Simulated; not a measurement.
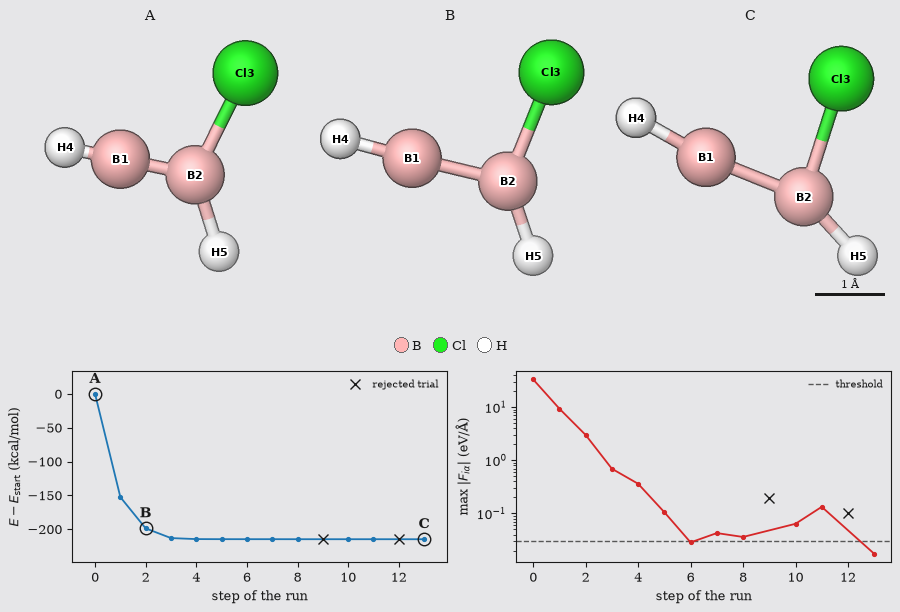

Frames of a relaxation of B₂H₂Cl (multiplicity 2), marked on the history of the run. Style: ball-and-stick. Shown at a tilt.

It is one of the separated reactants of a reaction.

Computed with UKS PBE-D4/def2-SVP. Set-up: force threshold 0.03 eV/Å; at most 250 steps.

What happens along the run?

Answer. The energy falls by 214.7 kcal/mol in 11 accepted moves (13 points after the start). The largest force component goes from 33 to 0.017 eV/Å. The line search rejected the trial steps at points 9, 12 of the run. The forces were under the threshold at step 6, but the run went on from there. The largest move after the best rigid fit is that of H4, 0.62 Å. By element the largest moves are H 0.62 Å, B 0.36 Å, Cl 0.10 Å. Near-neighbour distances that change, for instance: B1–B2 1.127 → 1.566 Å, B1–H4 0.841 → 1.201 Å, B2–Cl3 1.701 → 1.866 Å, B2–H5 1.223 → 1.204 Å. Among the angles between lasting bonds that change: B1–B2–H5 119.7° → 154.4°, B1–B2–Cl3 102.8° → 83.9°, Cl3–B2–H5 137.5° → 121.7°. The run took 14 s on 2 threads of Arm Neoverse V1 (shared host). From step 0 to 2: H4 moves most (0.38 Å), energy −198.7 kcal/mol. From step 2 to 13: H5 moves most (0.38 Å), energy −16.1 kcal/mol.

| step | E − E(0), kcal/mol | largest force component, eV/Å | note |
| --- | --- | --- | --- |
| 0 | 0.00 | 33.1210 |  |
| 1 | -152.50 | 9.3309 |  |
| 2 | -198.66 | 2.9912 |  |
| 3 | -213.01 | 0.6930 |  |
| 4 | -214.51 | 0.3615 |  |
| 5 | -214.63 | 0.1055 |  |
| 6 | -214.65 | 0.0285 |  |
| 7 | -214.65 | 0.0427 |  |
| 8 | -214.69 | 0.0361 |  |
| 9 | -214.58 | 0.1973 | rejected |
| 10 | -214.70 | 0.0638 |  |
| 11 | -214.70 | 0.1331 |  |
| 12 | -214.69 | 0.1012 | rejected |
| 13 | -214.72 | 0.0174 |  |
